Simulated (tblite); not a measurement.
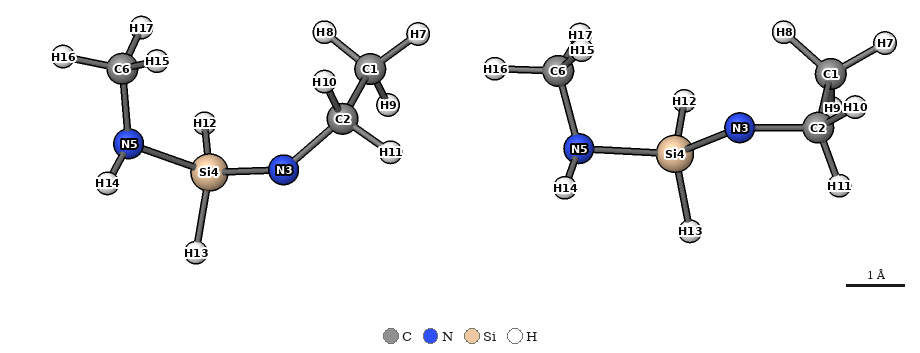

Two geometries of C3H11N2Si (multiplicity 2), drawn at one scale. One is the start of a relaxation, the other its converged end. The picture is a ball-and-stick view, seen at a tilt.

All numbers below come from tblite, GFN2-xTB geometry optimisation, gas phase. 

Which geometry has the lower energy?

Answer. The left one is the relaxed one. The energy falls by 0.695 eV in 107 geometry steps. H10 moves most after the best rigid fit: 1.32 Å. By element the largest moves are H 1.32 Å, N 0.97 Å, Si 0.54 Å, C 0.46 Å. Near-neighbour distances that change, for instance: N3–Si4 1.768 → 1.679 Å, C2–N3 1.434 → 1.394 Å, Si4–H13 1.493 → 1.458 Å, C6–H17 1.116 → 1.089 Å. Among the angles between lasting bonds that change: C2–N3–Si4 114.6° → 135.5°, N3–Si4–H12 108.7° → 122.7°, Si4–N5–C6 110.6° → 121.6°. Among other motions, groups turn about C2–N3 by about 85°, N3–Si4 by about 80°, C1–C2 by about 40°.

The GFN2-xTB geometry optimisation behind this (17 atoms in its input) took 0.73 s (wall time) on one thread of Arm Neoverse V1, with a peak memory of 0.18 GiB. The host was shared with other jobs, which can slow a run.
